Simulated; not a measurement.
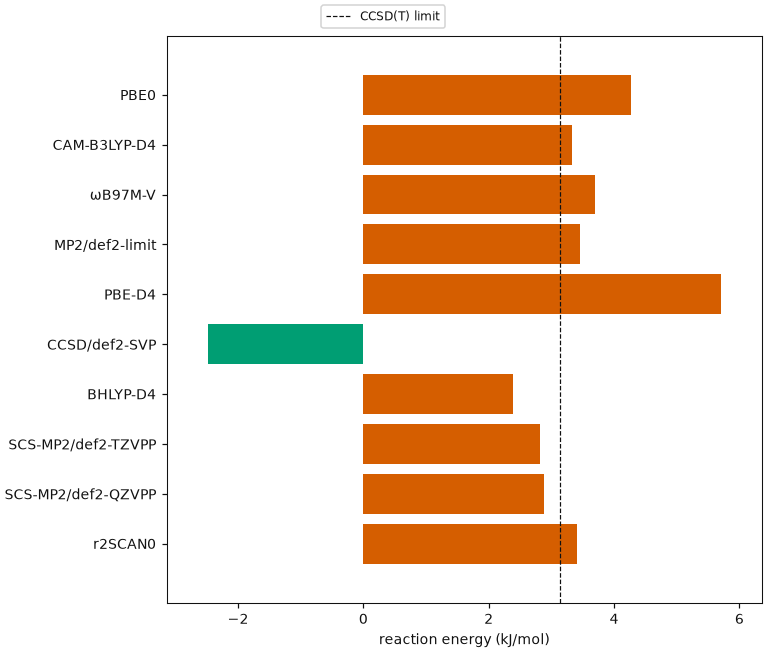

Electronic reaction energy of AlB₂H₅O (B[O][AlH][BH2]) + AlH₂O₂F ([OH][Al]([OH])[F]) → AlBH₃O₂F (B[O][Al]([OH])[F]) + AlBH₄O ([BH2][AlH][OH]) (SMILES in brackets) at several levels (functionals in def2-TZVPP unless a basis is named), isolated molecules at PBE0-D4 triple-zeta geometries, minima by their frequencies, no zero-point or thermal terms. The line is frozen-core CCSD(T) at the basis limit (MP2 extrapolated from triple and quadruple zeta, plus CCSD(T) less MP2 in a smaller set). No dispersion term is added to PBE0 and r2SCAN0. The distance of CCSD/def2-SVP, SCS-MP2/def2-TZVPP and SCS-MP2/def2-QZVPP to the limit includes basis error.

### Which level comes closest to the line (CCSD(T) limit), and which misses most?

Closest CAM-B3LYP-D4 (3.3 kJ/mol), against 3.1 kJ/mol; farthest CCSD/def2-SVP (−2.5 kJ/mol).

### What do zero-point energy and temperature add?

Zero-point change −0.2 kJ/mol; at 298.15 K and 1 bar the CCSD(T) limit plus thermal terms gives an enthalpy of reaction of 3.2 and a free energy of 0.4 kJ/mol (harmonic PBE0-D4 modes, ideal gas).

Known limits of this run: one conformer of each flexible molecule.
